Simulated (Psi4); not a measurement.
# Polarizability calculation, with input and output: PO₂ (charge +1)

System: PO₂, charge +1, SMILES O=[P+]=O.
Method: PBE0/cc-pV(Q+d)Z, RKS (Psi4 1.11).

The geometry comes from this level: GFN2-xTB.

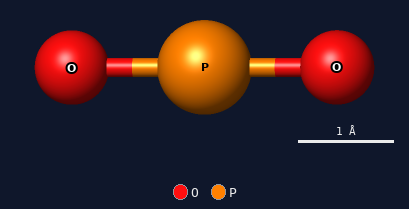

Fig. 1: The structure (ball-and-stick view, seen on its broad side).

Input file (job.py)
```python
import psi4

psi4.set_memory(1600000000)
psi4.set_num_threads(1)
psi4.set_output_file('run.log', False)

molecule = psi4.geometry("""
1 1
O      0.792290     1.025900     0.548180
P      0.000230    -0.000210     0.000340
O     -0.792520    -1.025690    -0.548520
symmetry c1
""")

psi4.set_options(dict(reference='rks', puream=True, scf_type='df', dft_radial_points=99, dft_spherical_points=590))

e = psi4.properties("pbe0/cc-pV(Q+d)Z", properties=['dipole_polarizabilities'])
print(f'pbe0/cc-pV(Q+d)Z energy: {e:.10f} Eh')
```

Machine: 1 thread of Intel Xeon (Granite Rapids), 64 GiB of memory available, shared host.

Command:
```bash
python job.py
```

Output
```
h
    h
    h

    -----------------------------------------------------------------------

    Memory:     1.5 GiB
    Threads:    1
                ecpint, einsums, f̶o̶r̶t̶e̶, gauxc, gcp, g̶d̶m̶a̶, geometric, g̶p̶u̶_̶d̶f̶c̶c̶,
                i̶n̶t̶e̶g̶r̶a̶t̶o̶r̶x̶x̶, i̶p̶i̶, libefp, m̶d̶i̶, m̶p̶2̶d̶, m̶r̶c̶c̶, ooo,
                o̶p̶e̶n̶f̶e̶r̶m̶i̶o̶n̶p̶s̶i̶4̶, pcmsolver, p̶s̶i̶4̶f̶o̶c̶k̶c̶i̶, p̶s̶i̶x̶a̶s̶,
                p̶y̶e̶i̶n̶s̶u̶m̶s̶, r̶e̶s̶p̶, s̶i̶m̶i̶n̶t̶, s̶n̶s̶m̶p̶2̶,
                v̶2̶r̶d̶m̶_̶c̶a̶s̶s̶c̶f̶

   => Loading Basis Set <=

    Name: CC-PV(Q+D)Z
    Role: ORBITAL
    Keyword: BASIS

         ---------------------------------------------------------
                                   SCF
                              RKS Reference
                        1 Threads,   1525 MiB Core
         ---------------------------------------------------------

  ==> Geometry <==

    Molecular point group: c1
    Full point group: Cs

    Geometry (in Angstrom), charge = 1, multiplicity = 1:

       Center              X                  Y                   Z               Mass
    ------------   -----------------  -----------------  -----------------  -----------------
         O           -0.933131373916     1.053512477720    -0.000000000000    15.994914619570
         P           -0.000310596628    -0.000164341214    -0.000000000000    30.973761998420
         O            0.933732836709    -1.053194234968     0.000000000000    15.994914619570

  Running in c1 symmetry.

  Rotational constants: A = 2371723.91291  B =      0.26603  C =      0.26603 [cm^-1]
  Rotational constants: A = 71102494154.91206  B =   7975.42711  C =   7975.42622 [MHz]
  Nuclear repulsion =  102.269076955648416

  Charge       = 1
  Multiplicity = 1
  Electrons    = 30
  Nalpha       = 15
  Nbeta        = 15

  ==> Algorithm <==

  SCF Algorithm Type is DF.
  DIIS enabled.
  MOM disabled.
  Fractional occupation disabled.
  Guess Type is SAD.
  Energy threshold   = 1.00e-06
  Density threshold  = 1.00e-06
  Integral threshold = 1.00e-12

  ==> Primary Basis <==

  Basis Set: CC-PV(Q+D)Z
    Blend: CC-PV(Q+D)Z
    Number of shells: 48
    Number of basis functions: 174
    Number of Cartesian functions: 220
    Spherical Harmonics?: true
    Max angular momentum: 4

  ==> DFT Potential <==

   => LibXC <=

    Version 7.1.2

   => Composite Functional: PBE0 <=

    PBE0 Hyb-GGA Exchange-Correlation Functional

    Deriv               =              1
    GGA                 =           TRUE
    Meta                =          FALSE

    Exchange Hybrid     =           TRUE
    MP2 Hybrid          =          FALSE

   => Exchange Functionals <=

    0.7500   Perdew, Burke & Ernzerhof

   => Exact (HF) Exchange <=

    0.2500               HF

   => Correlation Functionals <=

    1.0000   Perdew, Burke & Ernzerhof

   => LibXC Density Thresholds  <==

    XC_HYB_GGA_XC_PBEH:  1.00E-15

   => Molecular Quadrature <=

    Radial Scheme          =       TREUTLER
    Pruning Scheme         =           NONE
    Nuclear Scheme         =       TREUTLER

    Blocking Scheme        =         OCTREE
    BS radius alpha        =              1
    Pruning alpha          =              1
    Radial Points          =             99
    Spherical Points       =            590
    Total Points           =         168260
    Total Blocks           =           1307
    Max Points             =            256
    Max Functions          =            174
    Weights Tolerance      =       1.00E-15

   => Loading Basis Set <=

    Name: (CC-PV(Q+D)Z AUX)
    Role: JKFIT
    Keyword: DF_BASIS_SCF

  ==> Integral Setup <==

  DFHelper Memory: AOs need 0.087 GiB; user supplied 0.470 GiB.
  SCF_SUBTYPE=INCORE selected. In-core MEM_DF algorithm will be used.
  Using in-core AOs.

  ==> MemDFJK: Density-Fitted J/K Matrices <==

    J tasked:                   Yes
    K tasked:                   Yes
    wK tasked:                   No
    Memory [MiB]:               481
    Algorithm:                 Core
    Schwarz Cutoff:           1E-12
    Mask sparsity (%):       2.9594
    Fitting Condition:        1E-10

   => Auxiliary Basis Set <=

  Basis Set: (CC-PV(Q+D)Z AUX)
    Blend: CC-PVQZ-JKFIT
    Number of shells: 96
    Number of basis functions: 360
    Number of Cartesian functions: 475
    Spherical Harmonics?: true
    Max angular momentum: 5

  Cached 100.0% of DFT collocation blocks in 0.647 [GiB].

  Minimum eigenvalue in the overlap matrix is 1.5874588349E-04.
  Reciprocal condition number of the overlap matrix is 2.9828571539E-05.
    Using symmetric orthogonalization.

  ==> Pre-Iterations <==

  SCF Guess: Superposition of Atomic Densities via on-the-fly atomic UHF (no occupation information).

   -------------------------
    Irrep   Nso     Nmo
   -------------------------
     A        174     174
   -------------------------
    Total     174     174
   -------------------------

  ==> Iterations <==

                           Total Energy        Delta E     RMS |[F,P]|

   @DF-RKS iter SAD:  -491.37150391970755   -4.91372e+02   0.00000e+00
   @DF-RKS iter   1:  -490.94908530933566    4.22419e-01   4.70695e-03 ADIIS/DIIS
   @DF-RKS iter   2:  -490.02006329439877    9.29022e-01   9.95912e-03 ADIIS/DIIS
   @DF-RKS iter   3:  -491.20069728287683   -1.18063e+00   3.42636e-04 ADIIS/DIIS
   @DF-RKS iter   4:  -491.20150092879533   -8.03646e-04   1.23321e-04 ADIIS/DIIS
   @DF-RKS iter   5:  -491.20166404294736   -1.63114e-04   2.82000e-05 DIIS
   @DF-RKS iter   6:  -491.20166487615796   -8.33211e-07   2.61086e-05 DIIS
   @DF-RKS iter   7:  -491.20167266209353   -7.78594e-06   3.67157e-06 DIIS
   @DF-RKS iter   8:  -491.20167281345311   -1.51360e-07   1.50267e-07 DIIS
  Energy and wave function converged.

  ==> Post-Iterations <==

   Electrons on quadrature grid:
      Ntotal   =   30.0000000390 ; deviation = 3.896e-08

    Orbital Energies [Eh]
    ---------------------

    Doubly Occupied:

       1A    -77.706351     2A    -19.602633     3A    -19.602612
       4A     -7.079479     5A     -5.217960     6A     -5.217960
       7A     -5.211176     8A     -1.448827     9A     -1.401802
      10A     -0.875654    11A     -0.784280    12A     -0.784280
      13A     -0.783642    14A     -0.719307    15A     -0.719307

    Virtual:

      16A     -0.460895    17A     -0.345760    18A     -0.345760
      19A     -0.098424    20A     -0.098424    21A     -0.078827
      22A     -0.074020    23A     -0.054901    24A     -0.054901
      25A      0.098613    26A      0.132002    27A      0.132003
      28A      0.164326    29A      0.216459    30A      0.216459
      31A      0.288779    32A      0.288779    33A      0.298249
      34A      0.411238    35A      0.430559    36A      0.430559
      37A      0.441804    38A      0.441804    39A      0.543033
      40A      0.543033    41A      0.582224    42A      0.582224
      43A      0.610657    44A      0.613172    45A      0.713490
      46A      0.713490    47A      0.855314    48A      0.855314
      49A      0.858269    50A      0.907213    51A      0.924335
      52A      0.924336    53A      1.190045    54A      1.190045
      55A      1.195183    56A      1.276124    57A      1.372741
      58A      1.372741    59A      1.380390    60A      1.380391
      61A      1.508725    62A      1.752215    63A      1.752215
      64A      1.760615    65A      1.760616    66A      1.923195
      67A      2.036178    68A      2.077805    69A      2.077805
      70A      2.106629    71A      2.106630    72A      2.204934
      73A      2.204935    74A      2.214300    75A      2.214300
      76A      2.216847    77A      2.216848    78A      2.263504
      79A      2.263509    80A      2.351318    81A      2.351318
      82A      2.563207    83A      2.779775    84A      2.779776
      85A      2.797274    86A      2.832557    87A      2.832557
      88A      2.879602    89A      2.879606    90A      2.915912
      91A      3.078460    92A      3.078460    93A      3.265038
      94A      3.265038    95A      3.438350    96A      3.501823
      97A      3.501823    98A      3.716870    99A      3.716871
     100A      3.857974   101A      3.877664   102A      3.941633
     103A      3.941633   104A      3.956033   105A      3.956035
     106A      4.034305   107A      4.034306   108A      4.089130
     109A      4.089130   110A      4.425813   111A      4.498647
     112A      4.783005   113A      5.002698   114A      5.233674
     115A      5.233674   116A      5.460655   117A      5.460657
     118A      6.613379   119A      6.613381   120A      6.777138
     121A      6.777138   122A      7.379783   123A      8.489873
     124A      8.489873   125A      8.513688   126A      8.513691
     127A      8.519542   128A      8.519544   129A      8.606752
     130A      8.606752   131A      8.656181   132A      8.656182
     133A      8.888268   134A      8.948829   135A      8.948830
     136A      9.008058   137A      9.008058   138A      9.114522
     139A      9.114523   140A      9.118817   141A      9.609941
     142A      9.609941   143A      9.975269   144A      9.996268
     145A      9.996269   146A     10.391310   147A     10.597693
     148A     10.597693   149A     10.599465   150A     10.636459
     151A     10.636459   152A     10.800919   153A     10.800920
     154A     11.099949   155A     11.099949   156A     11.512083
     157A     11.512083   158A     11.603326   159A     11.603331
     160A     11.629096   161A     11.630925   162A     11.630932
     163A     11.691568   164A     11.728728   165A     11.728735
     166A     11.997669   167A     11.997670   168A     12.227134
     169A     12.714876   170A     12.714878   171A     14.558159
     172A     16.130876   173A     40.769808   174A     41.483466

    Final Occupation by Irrep:
              A
    DOCC [    15 ]
    NA   [    15 ]
    NB   [    15 ]

  @DF-RKS Final Energy:  -491.20167281345311

   => Energetics <=

    Nuclear Repulsion Energy =            102.2690769556484156
    One-Electron Energy =                -871.2190266938475816
    Two-Electron Energy =                 307.9003208723852936
    DFT Exchange-Correlation Energy =     -30.1520439476392426
    Empirical Dispersion Energy =           0.0000000000000000
    VV10 Nonlocal Energy =                  0.0000000000000000
    Total Energy =                       -491.2016728134531149

Computation Completed

Properties will be evaluated at   0.000000,   0.000000,   0.000000 [a0]

Properties computed using the PBE0 density matrix

 Multipole Moments:

 ------------------------------------------------------------------------------------
     Multipole            Electronic (a.u.)      Nuclear  (a.u.)        Total (a.u.)
 ------------------------------------------------------------------------------------

 L = 1.  Multiply by 2.5417464519 to convert [e a0] to [Debye]
 Dipole X            :         -0.0013105            0.0002887           -0.0010219
 Dipole Y            :         -0.0007798            0.0001527           -0.0006270
 Dipole Z            :          0.0000000            0.0000000            0.0000000
 Magnitude           :                                                    0.0011989

 ------------------------------------------------------------------------------------

         ---------------------------------------------------------
                       CPSCF Linear Response Solver
         ---------------------------------------------------------

   ==> Requested Responses <==

    Dipole polarizabilities

   ==> Coupled-Perturbed RKS Solver <==

    Maxiter             =         100
    Convergence         =   1.000E-06
    Number of equations =           3
   -----------------------------------------------------
     Iter   Residual RMS      Max RMS  Remain  Time [s]
   -----------------------------------------------------
    Guess      3.428e+00    3.910e+00       3         1
        1      1.311e+00    1.614e+00       3         3
        2      3.449e-01    4.741e-01       3         5
        3      6.455e-02    9.135e-02       3         7
        4      1.040e-02    1.452e-02       3         9
        5      3.113e-03    5.651e-03       3        11
        6      1.360e-03    2.204e-03       3        12
        7      3.454e-04    5.300e-04       3        14
        8      3.788e-05    5.662e-05       2        16
        9      6.182e-06    8.963e-06       2        17
       10      1.157e-06    1.395e-06       2        19
       11      3.532e-07    1.600e-07       0        20
   -----------------------------------------------------

    Solver has converged.

   ==> Response Properties <==

    => Dipole polarizabilities <=

              X          Y          Z
    ----- ---------- ---------- ----------
      X     22.13878   -7.29487   -0.00000
      Y     -7.29487   23.90647    0.00000
      Z      0.00000   -0.00000   15.67441

	total time  =         27 seconds =       0.45 minutes
```

Standard output
```
pbe0/cc-pV(Q+d)Z energy: -491.2016728135 Eh
```

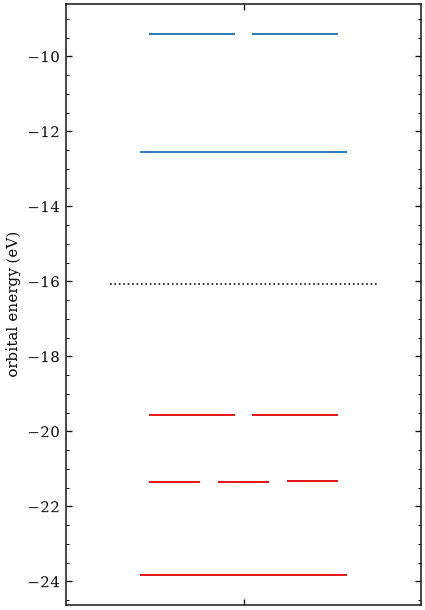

Fig. 2: Orbital energies near the frontier; the dotted line parts filled from empty levels, and levels within 0.02 eV of each other stand side by side. Highest filled −19.57 eV, lowest empty −12.54 eV, 7.03 eV apart.

Summary

| quantity | value |
| --- | --- |
| outcome | converged |
| total energy | −491.201673 hartree |
| basis functions | 174 |
| HOMO | −19.57 eV |
| LUMO | −12.54 eV |
| wall time | 28 s |
| peak memory | 1.1 GiB |
